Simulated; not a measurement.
# Calculations on BH$_{3}$OClF

### Relaxation

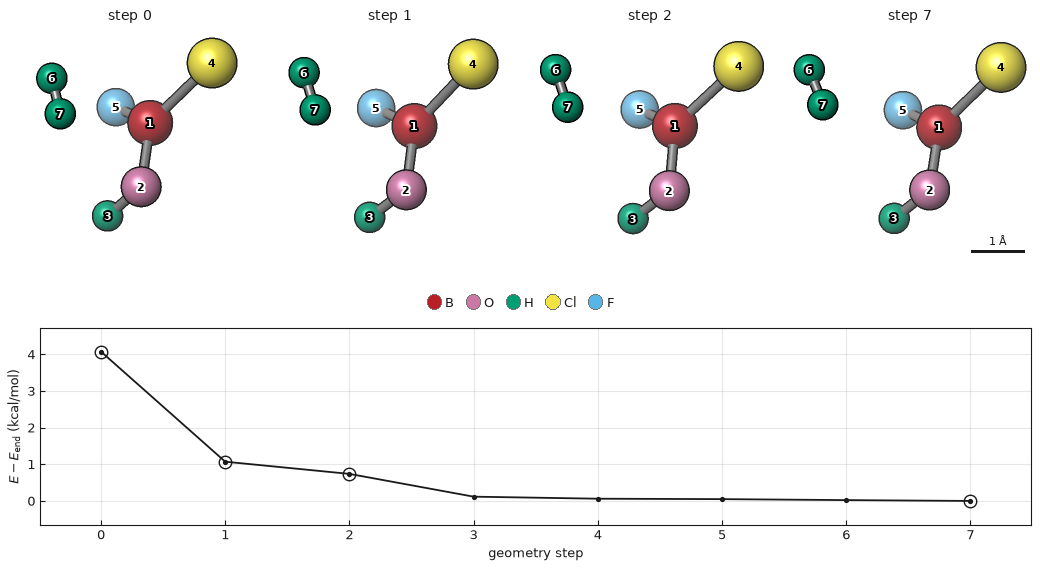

Frames of a relaxation of BH₃OClF, marked on the history of the run. The picture is a ball-and-stick view, seen at a tilt.

The run was meant to prepare an end point of a later path (reaction) calculation, from a guessed geometry; whether the relaxed structure still is that end point isn't judged here.

Computed with RKS PBE-D4/def2-SVP. (no spin polarisation; force threshold 0.03 eV/Å; at most 50 steps)

**What happens along the run?**

Over 7 geometry steps the energy falls by 4.08 kcal/mol. The largest force component goes from 1.5 to 0.016 eV/Å. H6 moves most after the best rigid fit: 0.51 Å. Largest moves by element: H 0.51 Å, B 0.22 Å, Cl 0.22 Å, O 0.22 Å, F 0.17 Å. Near-neighbour distances that change, for instance: H6–H7 0.721 → 0.768 Å, B1–O2 1.381 → 1.354 Å. From step 0 to 1: H6 moves most (0.20 Å), energy −3.00 kcal/mol. From step 1 to 2: H6 moves most (0.20 Å), energy −0.33 kcal/mol. From step 2 to 7: H7 moves most (0.17 Å), energy −0.74 kcal/mol.

Limits of the set-up: the start holds two separate molecules, 2.2 Å apart at their closest, whose relative position is a soft coordinate.

### Relaxation

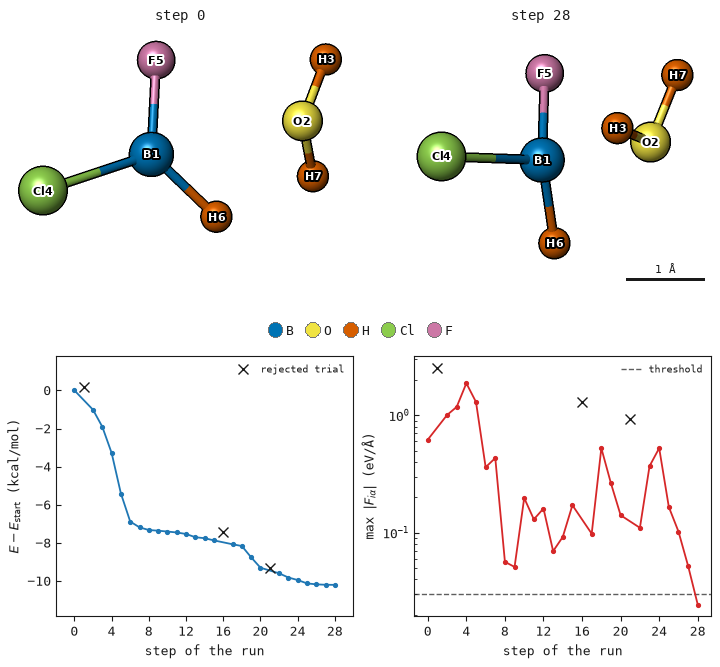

First and last geometry of a relaxation of BH₃OClF, with the history of the run. A ball-and-stick model, seen from a free direction.

The run was meant to prepare an end point of a later path (reaction) calculation, from a guessed geometry; whether the relaxed structure still is that end point isn't judged here.

Method: RKS PBE-D4/def2-SVP.

Input
```yaml
crystal:
  periodic: [false, false, false]
  atoms:
    - { symbol: B, position_ang: [0.143898, 0.450949, -0.421918] }
    - { symbol: O, position_ang: [0.062403, -0.043895, 2.127215] }
    - { symbol: H, position_ang: [-0.896081, -0.234507, 2.111104] }
    - { symbol: Cl, position_ang: [1.602249, -0.280749, -1.058391] }
    - { symbol: F, position_ang: [-1.035343, -0.117429, -0.658324] }
    - { symbol: H, position_ang: [0.169681, 1.533707, 0.099014] }
    - { symbol: H, position_ang: [0.087893, 0.909924, 1.856902] }
basis:
  gaussian: { orbitals: def2-SVP }
hamiltonian:
  xc: pbe
  dispersion: d4
relax:
  f_tol: 0.03
  max_steps: 50
```

Run as
```bash
dft run input.yaml --threads 1 --pin off --max-ram 2048MiB --backend cpu --events-out ev --progress --plain --runs-dir out
```

Did the run converge, and what did it change?

Answer. It converged. The atom that moves furthest after the best rigid fit is H3 (1.45 Å). By element the largest moves are H 1.45 Å, Cl 0.80 Å, O 0.70 Å, F 0.45 Å, B 0.41 Å. Near-neighbour distances that change, for instance: B1–O2 2.598 → 1.720 Å, B1–Cl4 1.751 → 1.854 Å, B1–F5 1.330 → 1.369 Å, B1–H6 1.202 → 1.214 Å. Among the angles between lasting bonds that change: Cl4–B1–F5 119.7° → 113.9°, Cl4–B1–H6 121.1° → 115.5°, H3–O2–H7 102.0° → 105.6°. After 25 accepted moves (28 points after the start) the energy has fallen by 10.2 kcal/mol. The largest force component goes from 0.62 to 0.024 eV/Å. The line search rejected the trial steps at points 1, 16, 21 of the run, counted from 0.

```json
{"step": "0", "E − E(0), kcal/mol": "0.00", "largest force component, eV/Å": "0.6198", "note": ""}
{"step": "1", "E − E(0), kcal/mol": "0.16", "largest force component, eV/Å": "2.5462", "note": "rejected"}
{"step": "2", "E − E(0), kcal/mol": "-1.02", "largest force component, eV/Å": "1.0049", "note": ""}
{"step": "3", "E − E(0), kcal/mol": "-1.91", "largest force component, eV/Å": "1.1788", "note": ""}
{"step": "4", "E − E(0), kcal/mol": "-3.28", "largest force component, eV/Å": "1.8739", "note": ""}
{"step": "5", "E − E(0), kcal/mol": "-5.41", "largest force component, eV/Å": "1.2971", "note": ""}
{"step": "6", "E − E(0), kcal/mol": "-6.88", "largest force component, eV/Å": "0.3609", "note": ""}
{"step": "7", "E − E(0), kcal/mol": "-7.19", "largest force component, eV/Å": "0.4320", "note": ""}
{"step": "8", "E − E(0), kcal/mol": "-7.33", "largest force component, eV/Å": "0.0564", "note": ""}
{"step": "9", "E − E(0), kcal/mol": "-7.36", "largest force component, eV/Å": "0.0511", "note": ""}
{"step": "10", "E − E(0), kcal/mol": "-7.41", "largest force component, eV/Å": "0.1973", "note": ""}
{"step": "11", "E − E(0), kcal/mol": "-7.46", "largest force component, eV/Å": "0.1298", "note": ""}
{"step": "12", "E − E(0), kcal/mol": "-7.53", "largest force component, eV/Å": "0.1606", "note": ""}
{"step": "13", "E − E(0), kcal/mol": "-7.70", "largest force component, eV/Å": "0.0696", "note": ""}
{"step": "14", "E − E(0), kcal/mol": "-7.76", "largest force component, eV/Å": "0.0919", "note": ""}
{"step": "15", "E − E(0), kcal/mol": "-7.87", "largest force component, eV/Å": "0.1712", "note": ""}
{"step": "16", "E − E(0), kcal/mol": "-7.40", "largest force component, eV/Å": "1.3092", "note": "rejected"}
{"step": "17", "E − E(0), kcal/mol": "-8.07", "largest force component, eV/Å": "0.0980", "note": ""}
{"step": "18", "E − E(0), kcal/mol": "-8.17", "largest force component, eV/Å": "0.5243", "note": ""}
{"step": "19", "E − E(0), kcal/mol": "-8.76", "largest force component, eV/Å": "0.2625", "note": ""}
{"step": "20", "E − E(0), kcal/mol": "-9.31", "largest force component, eV/Å": "0.1407", "note": ""}
{"step": "21", "E − E(0), kcal/mol": "-9.29", "largest force component, eV/Å": "0.9352", "note": "rejected"}
{"step": "22", "E − E(0), kcal/mol": "-9.60", "largest force component, eV/Å": "0.1100", "note": ""}
{"step": "23", "E − E(0), kcal/mol": "-9.82", "largest force component, eV/Å": "0.3688", "note": ""}
{"step": "24", "E − E(0), kcal/mol": "-9.95", "largest force component, eV/Å": "0.5244", "note": ""}
{"step": "25", "E − E(0), kcal/mol": "-10.13", "largest force component, eV/Å": "0.1654", "note": ""}
{"step": "26", "E − E(0), kcal/mol": "-10.18", "largest force component, eV/Å": "0.1022", "note": ""}
{"step": "27", "E − E(0), kcal/mol": "-10.20", "largest force component, eV/Å": "0.0521", "note": ""}
{"step": "28", "E − E(0), kcal/mol": "-10.20", "largest force component, eV/Å": "0.0244", "note": ""}
```

### Path

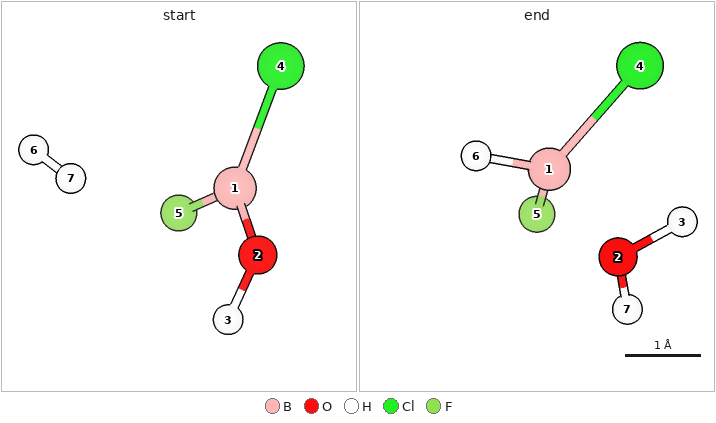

The two relaxed end points of a path for BH3OClF, made up at the start of BHOClF and H2. Style: ball-and-stick. Shown at a tilt.

These are results of RKS PBE-D4/def2-SVP, not measurements.

Run with 7 movable images; climbing image; force threshold 0.05 eV/Å; iteration limit 60.

Start:
```xyz
7

B    -0.0183   -0.4681    0.0985
O    -0.0002   -0.7059    1.4313
H    -0.8811   -0.5807    1.8313
Cl    1.4680   -0.6338   -0.8328
F    -1.1447   -0.1152   -0.5342
H     0.2808    2.5815    0.7253
H     0.4302    2.1401    1.3362
```

End:
```xyz
7

B     0.1841    0.6480   -0.0226
O    -0.0972    0.3771    1.6529
H     0.2617   -0.5400    1.7361
Cl    1.1457   -0.8849   -0.4263
F    -1.0948    0.6461   -0.5107
H     0.8101    1.6871   -0.0780
H    -1.0749    0.2846    1.7042
```

**Predict the minimum-energy path and its barrier.**

The highest point, image 3, lies 1.65 eV above the start and 0.96 eV above the end; the end is at +0.69 eV relative to the start. Breaking: H6–H7 (0.77 → 1.06 at the top → 2.95 Å). Forming: B1–H6 (3.13 → 1.39 at the top → 1.21 Å), O2–H7 (2.88 → 1.27 at the top → 0.98 Å). The band converged in 14 iterations. The largest component of the band force went from 46 to 0.03 eV/Å. The climbing image converged on the top of the path. Its vibrational analysis gives one imaginary mode (1214i cm⁻¹), as a transition state must have.

Energies of the converged images:

| image | path (Å) | E (eV) |
| --- | --- | --- |
| 0 | 0.00 | 0.000 |
| 1 | 0.65 | 0.051 |
| 2 | 1.31 | 0.487 |
| 3 | 1.96 | 1.650 |
| 4 | 2.57 | 0.954 |
| 5 | 3.17 | 0.806 |
| 6 | 3.78 | 0.780 |
| 7 | 4.39 | 0.728 |
| 8 | 4.99 | 0.694 |

The geometry at the top of the path:

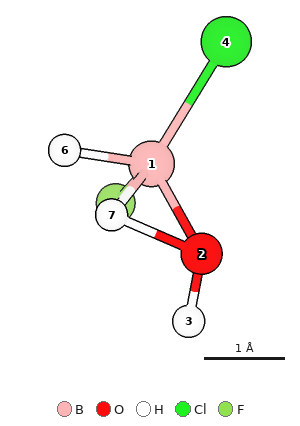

Limits of the set-up: the start holds two separate molecules, 2.9 Å apart at their closest, whose relative position is a soft coordinate.

The run took 3 min on 1 thread of Arm Neoverse V1, with other jobs on the host, peak memory 0.15 GiB.
